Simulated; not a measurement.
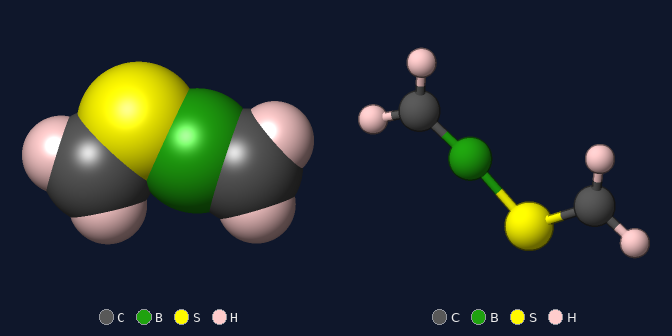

Both panels show the same species.

The species has charge +1 and is a spin singlet. The computed structure is the end point of a PBE0-D4/def2-TZVP optimisation. No frequency run is at hand to confirm it as a minimum.

Description:

It has 8 atoms: 2 carbon, 4 hydrogen, 1 boron and 1 sulfur (C₂H₄BS⁺). This geometry has Cs symmetry. All atoms lie on one plane. Coordination: 2 C trigonal planar; 1 B linear; 1 S bent.

The PBE0-D4/def2-TZVP run behind this (8 atoms in its input) took 27 s of wall time on 2 threads of Arm Neoverse V1. The host was shared with other jobs. The program was a development build.
